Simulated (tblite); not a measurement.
## Run report: C₄H₉Si (charge +1), frequency calculation

- system: C₄H₉Si, charge +1, SMILES C[Si+]1CCC1
- method: GFN2-xTB harmonic vibrations, gas phase (tblite 0.8.0)

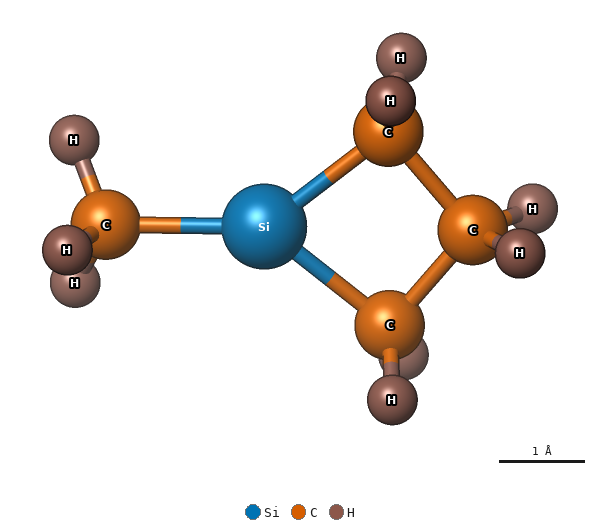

Figure 1. The input geometry (ball-and-stick view, seen at a tilt).

### Input file
```
{"job": {"kind": "ir", "xc": "GFN2-xTB", "basis": "xTB"}, "charge": 1, "multiplicity": 1}
Si    -0.196204     0.278066     0.664364
C     -1.954679     0.060350     1.280910
C      0.881220     1.489285    -0.333724
C      2.128102     0.580473    -0.120450
C      1.503652    -0.578551     0.712027
H     -2.674856     0.528198     0.606586
H     -2.217613    -0.995425     1.372696
H     -2.084620     0.515585     2.264117
H      0.610157     1.618469    -1.380517
H      0.993751     2.489985     0.080452
H      2.540778     0.229060    -1.061386
H      2.913918     1.093221     0.426413
H      1.565317    -1.549983     0.223348
H      1.952142    -0.700858     1.696824
```

The first line tells a small driver script what to run in tblite; the rest is the geometry in Å.

Launch command:
```bash
OMP_NUM_THREADS=1 python <driver script> task.json out
```

### What the program printed
```
mode    cm-1     km/mol
  1     -30.5      0.00
  2      63.2      0.80
  3     131.1      9.27
  4     176.9      0.93
  5     467.6     19.54
  6     607.9      0.00
  7     699.6     30.45
  8     701.7     30.57
  9     733.6     40.61
 10     794.8     52.94
 11     830.9    138.42
 12     871.7     50.79
 13     887.4     57.49
 14     961.5      0.01
 15     967.8     28.56
 16    1006.1      4.46
 17    1128.2      3.02
 18    1159.6      0.53
 19    1169.6      0.01
 20    1181.0     24.83
 21    1263.1      0.33
 22    1336.8     54.31
 23    1384.3     16.13
 24    1386.3     14.09
 25    1412.7     59.55
 26    1415.2      0.63
 27    1469.7      8.94
 28    2989.1      1.60
 29    2989.9     22.27
 30    2998.1     17.95
 31    3000.4      5.69
 32    3001.8      1.15
 33    3014.6      2.74
 34    3017.4      4.54
 35    3050.6      2.26
 36    3056.6      3.70
ZPE 307.183  H(298)-E 328.158  G(298)-E 226.347 kJ/mol  S 341.48 J/(mol K)
```

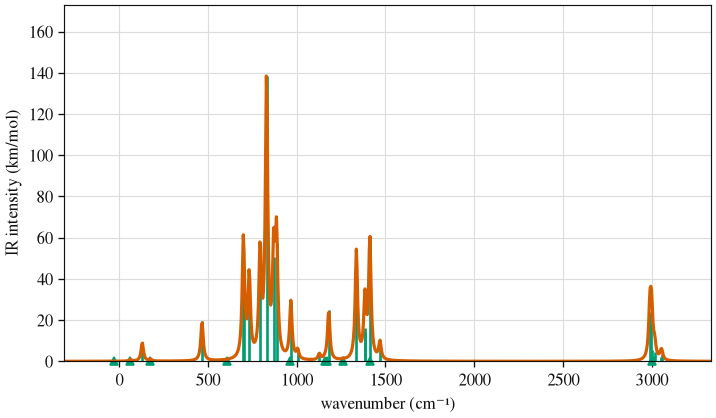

Figure 2. Harmonic infrared spectrum, unscaled: sticks (degenerate modes added up, dark ones marked on the axis) with a Lorentzian envelope of 16 cm⁻¹ full width, scaled to the tallest stick; imaginary modes are drawn at negative wavenumbers. 36 modes from 30i to 3057 cm⁻¹, 1 imaginary beyond 8i (30i cm⁻¹): not a clean minimum; so soft a mode can be a shallow saddle, an incomplete relaxation or noise of the force constants. The strongest line is at 831 cm⁻¹ (138 km/mol).

### Results in brief

```tsv
quantity	value
outcome	converged
total energy	−392.2677 eV
zero-point energy	73.4180 kcal/mol
hardware	1 CPU thread, shared host
peak memory	0.84 GiB
```

Time and hardware: the GFN2-xTB harmonic vibrations run behind this (14 atoms in its input) took 0.4 s (wall time) on one thread of Arm Neoverse V1. The machine was shared, so the time is rough.
